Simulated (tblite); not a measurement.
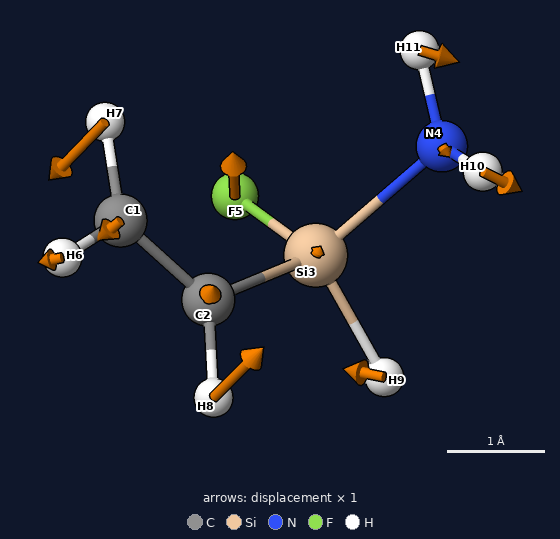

This is a relaxation of C2H6FNSi (charge +1, multiplicity 2). The starting structure is drawn; orange arrows show the displacements, at their true length. The two geometries are superimposed by the best rigid fit.

The picture is a ball-and-stick view, seen at a tilt.

The calculation used GFN2-xTB geometry optimisation, gas phase in tblite 0.8.0. 

Question: Which element moves most?

Answer: Hydrogen: up to 1.02 Å, against 0.72 Å for fluorine.

Question: Describe the change and its energy.

Answer: H7 moves most after the best rigid fit: 1.02 Å. By element the largest moves are H 1.02 Å, F 0.72 Å, C 0.37 Å, N 0.15 Å, Si 0.13 Å. Near-neighbour distances that change, for instance: C2–Si3 1.840 → 1.981 Å, Si3–N4 1.807 → 1.695 Å, Si3–F5 1.695 → 1.586 Å, Si3–H9 1.493 → 1.448 Å. Bond angles that change, for instance: N4–Si3–H9 105.0° → 119.8°, Si3–N4–H10 113.8° → 125.6°, C1–C2–H8 117.5° → 127.6°. Among other motions, groups turn about C2–Si3 by about 55°. Over 98 geometry steps the energy falls by 0.757 eV.

The GFN2-xTB geometry optimisation behind this (11 atoms in its input) took 0.64 s of wall time on one thread of Intel Xeon Platinum 8259CL, with a peak memory of 0.18 GiB. The host was shared, so the time is rough.
